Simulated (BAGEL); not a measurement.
**C4H6S (divinyl sulfide): levels of theory compared**

Wanted: a comparison of 3 runs (B3LYP/6-31G*, PBE0/6-31G*, RI-MP2/6-31G*) of C4H6S (divinyl sulfide). 

The results are computed with BAGEL 1.2.2.

## Step 1: The structure to begin with

C4H6S has 11 atoms, charge 0, and is taken as a singlet. SMILES: `C=CSC=C`. The coordinates come from a PBE0-D4/def2-TZVP relaxation. This is one conformer, not always the lowest.

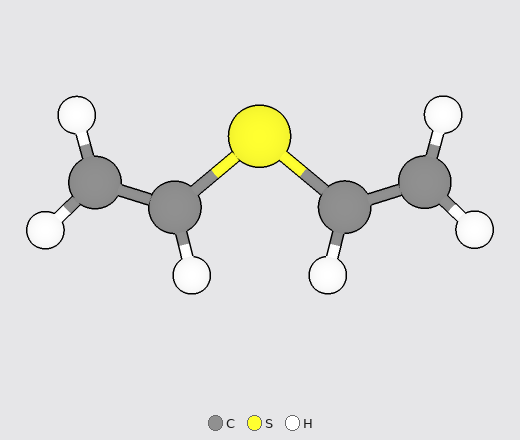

The structure, seen from a chosen angle (carbon grey, sulfur yellow, hydrogen white).

## Step 2: The energy at B3LYP/6-31G(d) (density fitting with cc-pvqz-jkfit, spherical functions) (run 1)

Contents of job.json:

```json
{ "bagel" : [

{
  "title" : "molecule",
  "basis" : "6-31gs.json",
  "df_basis" : "cc-pvqz-jkfit",
  "angstrom" : true,
  "geometry" : [
    { "atom" : "C", "xyz" : [   -0.978960,    1.863600,    1.575880 ] },
    { "atom" : "C", "xyz" : [   -0.752400,    0.825480,    0.779920 ] },
    { "atom" : "S", "xyz" : [    0.811060,    0.427490,    0.122220 ] },
    { "atom" : "C", "xyz" : [    0.448450,   -0.997090,   -0.812880 ] },
    { "atom" : "C", "xyz" : [    1.345960,   -1.658420,   -1.533780 ] },
    { "atom" : "H", "xyz" : [   -1.976540,    2.053440,    1.950410 ] },
    { "atom" : "H", "xyz" : [   -0.193170,    2.547150,    1.875930 ] },
    { "atom" : "H", "xyz" : [   -1.555880,    0.154230,    0.492130 ] },
    { "atom" : "H", "xyz" : [   -0.585550,   -1.325370,   -0.767150 ] },
    { "atom" : "H", "xyz" : [    1.053940,   -2.540930,   -2.088210 ] },
    { "atom" : "H", "xyz" : [    2.383100,   -1.349600,   -1.594460 ] }
  ]
},
{ "title" : "ks", "xc_func" : "b3lyp" },
{ "title" : "print", "file" : "orbitals.molden", "orbitals" : true }

]}
```

The basis set 6-31G* is read from a file made from the Basis Set Exchange's data (not shown).

Started as:

```console
$ BAGEL_NUM_THREADS=1 BAGEL job.json > job.out
```

What it wrote:

```text
* using 1 threads per process

  ===============================================================
  ===============================================================

  *** Geometry ***

  { "atom" : "C", "xyz" : [     -1.849966,      3.521694,      2.977982 ] },
  { "atom" : "C", "xyz" : [     -1.421830,      1.559931,      1.473835 ] },
  { "atom" : "S", "xyz" : [      1.532681,      0.807839,      0.230962 ] },
  { "atom" : "C", "xyz" : [      0.847448,     -1.884227,     -1.536121 ] },
  { "atom" : "C", "xyz" : [      2.543496,     -3.133960,     -2.898424 ] },
  { "atom" : "H", "xyz" : [     -3.735119,      3.880439,      3.685741 ] },
  { "atom" : "H", "xyz" : [     -0.365038,      4.813416,      3.544994 ] },
  { "atom" : "H", "xyz" : [     -2.940187,      0.291452,      0.929991 ] },
  { "atom" : "H", "xyz" : [     -1.106529,     -2.504586,     -1.449703 ] },
  { "atom" : "H", "xyz" : [      1.991658,     -4.801662,     -3.946145 ] },
  { "atom" : "H", "xyz" : [      4.503406,     -2.550374,     -3.013093 ] },

  Number of auxiliary basis functions:      878

  Since a DF basis is specified, we compute 2- and 3-index integrals:
    o Being stored without compression. Storage requirement is 0.052 GB

  Number of basis functions:       86
  Number of electrons      :       46

    * METHOD: MOLECULE                             0.99

  *** Kohn-Sham DFT ***

    * Removing 20274 points whose weight is below 1.00e-10
    * Grid points: 143692

  === Nuclear Repulsion ===
   199.9318024080

       - DIIS with orbital gradients will be used.

  === KS iteration (b3lyp / 6-31gs.json) ===
      0       -486.79379599          0.14453220           0.57
      1       -412.60266662          0.19479799           0.54
      2       -482.70428594          0.15094403           0.55
      3       -541.55529720          0.11295588           0.56
      4       -548.12643018          0.08146275           0.55
      5       -550.95126952          0.06064139           0.56
[... 15 lines of this table left out ...]
     21       -554.16245214          0.00000002           0.56
     22       -554.16245214          0.00000000           0.59
    * SCF iteration converged.

    * Permanent dipole moment:
           (    0.410056,     0.220115,     0.057605) a.u.

    * METHOD: KS                                  13.78

    * METHOD: PRINT                                0.02

  ===============================================================
```

Run time: 15 s. Hardware: 1 thread of Arm Neoverse V1, shared host; peak memory 0.6 GiB.

## Step 3: A single-point energy at PBE0/6-31G(d) (density fitting with cc-pvqz-jkfit, spherical functions) (run 2)

Contents of dft.json:

```json
{ "bagel": [

{
  "title": "molecule",
  "basis": "6-31gs.json",
  "df_basis": "cc-pvqz-jkfit",
  "angstrom": true,
  "geometry": [
    { "atom": "C", "xyz": [      -0.978960,       1.863600,       1.575880 ] },
    { "atom": "C", "xyz": [      -0.752400,       0.825480,       0.779920 ] },
    { "atom": "S", "xyz": [       0.811060,       0.427490,       0.122220 ] },
    { "atom": "C", "xyz": [       0.448450,      -0.997090,      -0.812880 ] },
    { "atom": "C", "xyz": [       1.345960,      -1.658420,      -1.533780 ] },
    { "atom": "H", "xyz": [      -1.976540,       2.053440,       1.950410 ] },
    { "atom": "H", "xyz": [      -0.193170,       2.547150,       1.875930 ] },
    { "atom": "H", "xyz": [      -1.555880,       0.154230,       0.492130 ] },
    { "atom": "H", "xyz": [      -0.585550,      -1.325370,      -0.767150 ] },
    { "atom": "H", "xyz": [       1.053940,      -2.540930,      -2.088210 ] },
    { "atom": "H", "xyz": [       2.383100,      -1.349600,      -1.594460 ] }
  ]
},

{ "title": "ks", "xc_func": "pbe0" },

{ "title": "print", "file": "orbitals.molden", "orbitals": true }

]}
```

The basis set 6-31G* is read from a file made from the Basis Set Exchange's data (not shown).

Started as:

```console
$ BAGEL_NUM_THREADS=1 BAGEL dft.json > dft.out
```

What it wrote:

```text
* using 1 threads per process

  ===============================================================
  ===============================================================

  *** Geometry ***

  { "atom" : "C", "xyz" : [     -1.849966,      3.521694,      2.977982 ] },
  { "atom" : "C", "xyz" : [     -1.421830,      1.559931,      1.473835 ] },
  { "atom" : "S", "xyz" : [      1.532681,      0.807839,      0.230962 ] },
  { "atom" : "C", "xyz" : [      0.847448,     -1.884227,     -1.536121 ] },
  { "atom" : "C", "xyz" : [      2.543496,     -3.133960,     -2.898424 ] },
  { "atom" : "H", "xyz" : [     -3.735119,      3.880439,      3.685741 ] },
  { "atom" : "H", "xyz" : [     -0.365038,      4.813416,      3.544994 ] },
  { "atom" : "H", "xyz" : [     -2.940187,      0.291452,      0.929991 ] },
  { "atom" : "H", "xyz" : [     -1.106529,     -2.504586,     -1.449703 ] },
  { "atom" : "H", "xyz" : [      1.991658,     -4.801662,     -3.946145 ] },
  { "atom" : "H", "xyz" : [      4.503406,     -2.550374,     -3.013093 ] },

  Number of auxiliary basis functions:      878

  Since a DF basis is specified, we compute 2- and 3-index integrals:
    o Being stored without compression. Storage requirement is 0.052 GB

  Number of basis functions:       86
  Number of electrons      :       46

    * METHOD: MOLECULE                             0.98

  *** Kohn-Sham DFT ***

    * Removing 20274 points whose weight is below 1.00e-10
    * Grid points: 143692

  === Nuclear Repulsion ===
   199.9318024080

       - DIIS with orbital gradients will be used.

  === KS iteration (pbe0 / 6-31gs.json) ===
      0       -486.53659151          0.14420678           0.56
      1       -413.23279903          0.19326173           0.53
      2       -482.87435436          0.15105423           0.53
      3       -541.85046932          0.11104252           0.52
      4       -548.79140854          0.07847667           0.53
      5       -551.56593747          0.05036628           0.53
[... 14 lines of this table left out ...]
     20       -553.81126926          0.00000002           0.55
     21       -553.81126926          0.00000001           0.56
    * SCF iteration converged.

    * Permanent dipole moment:
           (    0.423162,     0.226999,     0.059611) a.u.

    * METHOD: KS                                  12.67

    * METHOD: PRINT                                0.02

  ===============================================================
```

It took 14 s on 1 thread of Arm Neoverse V1, shared host; peak memory 0.6 GiB.

## Step 4: A single-point energy at RI-MP2/6-31G(d) (density fitting with cc-pvqz-jkfit, spherical functions) (run 3)

Contents of input.json:

```json
{ "bagel" : [

{
  "title" : "molecule",
  "basis" : "6-31gs.json",
  "df_basis" : "cc-pvqz-jkfit",
  "angstrom" : true,
  "geometry" : [
    { "atom" : "C", "xyz" : [      -0.978960,       1.863600,       1.575880 ] },
    { "atom" : "C", "xyz" : [      -0.752400,       0.825480,       0.779920 ] },
    { "atom" : "S", "xyz" : [       0.811060,       0.427490,       0.122220 ] },
    { "atom" : "C", "xyz" : [       0.448450,      -0.997090,      -0.812880 ] },
    { "atom" : "C", "xyz" : [       1.345960,      -1.658420,      -1.533780 ] },
    { "atom" : "H", "xyz" : [      -1.976540,       2.053440,       1.950410 ] },
    { "atom" : "H", "xyz" : [      -0.193170,       2.547150,       1.875930 ] },
    { "atom" : "H", "xyz" : [      -1.555880,       0.154230,       0.492130 ] },
    { "atom" : "H", "xyz" : [      -0.585550,      -1.325370,      -0.767150 ] },
    { "atom" : "H", "xyz" : [       1.053940,      -2.540930,      -2.088210 ] },
    { "atom" : "H", "xyz" : [       2.383100,      -1.349600,      -1.594460 ] }
  ]
},

{
  "title" : "hf"
},

{
  "title" : "mp2",
  "ncore" : 9
}

]}
```

The basis set 6-31G* is read from a file made from the Basis Set Exchange's data (not shown).

Started as:

```console
$ BAGEL_NUM_THREADS=1 BAGEL input.json > input.out
```

What it wrote:

```text
* using 1 threads per process

  ===============================================================
  ===============================================================

  *** Geometry ***

  { "atom" : "C", "xyz" : [     -1.849966,      3.521694,      2.977982 ] },
  { "atom" : "C", "xyz" : [     -1.421830,      1.559931,      1.473835 ] },
  { "atom" : "S", "xyz" : [      1.532681,      0.807839,      0.230962 ] },
[... 7 lines of this table left out ...]
  { "atom" : "H", "xyz" : [      4.503406,     -2.550374,     -3.013093 ] },

  Number of auxiliary basis functions:      878

  Since a DF basis is specified, we compute 2- and 3-index integrals:
    o Being stored without compression. Storage requirement is 0.052 GB

  Number of basis functions:       86
  Number of electrons      :       46

    * METHOD: MOLECULE                             0.98

  *** RHF ***

  === Nuclear Repulsion ===
   199.9318024080

      * DIIS with orbital gradients will be used.

  === RHF iteration (6-31gs.json) ===
      0       -552.28416030          0.01416357           0.16
      1       -552.39230804          0.00574551           0.16
      2       -552.41042648          0.00180493           0.16
[... 10 lines of this table left out ...]
     13       -552.41319320          0.00000000           0.16
    * SCF iteration converged.

    * Permanent dipole moment:
           (    0.485620,     0.259904,     0.069069) a.u.

    * METHOD: HF                                   2.57

  *** RHF ***

  === Nuclear Repulsion ===
   199.9318024080

      * DIIS with orbital gradients will be used.

  === RHF iteration (6-31gs.json) ===
      0       -552.41319320          0.00000000           0.16
    * SCF iteration converged.

    * Permanent dipole moment:
           (    0.485620,     0.259904,     0.069069) a.u.

  === DF-MP2 calculation ===

    * freezing 9 orbitals
    * 3-index integral transformation done
    * assembly done

      MP2 correlation energy:   -0.6220500729      0.10

      MP2 total energy:       -553.0352432707

    * METHOD: MP2                                  0.45

  ===============================================================
```

Wall time 4.2 s (1 thread of Arm Neoverse V1, shared host); peak memory 0.19 GiB.

## Step 5: Overview of the runs

```csv
run,level,frozen core orbitals,energy (Eh),dipole moment (D),HOMO energy (eV),LUMO energy (eV),wall time
1,"B3LYP/6-31G* (density fitting with cc-pvqz-jkfit, spherical functions)",–,-554.162452,1.19,-5.58,0.17,15 s
2,"PBE0/6-31G* (density fitting with cc-pvqz-jkfit, spherical functions)",–,-553.811269,1.23,-5.83,0.32,14 s
3,"RI-MP2/6-31G* (density fitting with cc-pvqz-jkfit, spherical functions)",9,-553.035243,–,–,–,4.2 s
```

## Step 6: What came out

| quantity | value |
| --- | --- |
| run 3: total energy | -553.03524 Eh |
| run 3: correlation energy (9 core orbitals frozen) | -622.1 mEh |

In words: Totals of different functionals can't be ranked against each other. All runs together took 33 s, the longest 15 s.
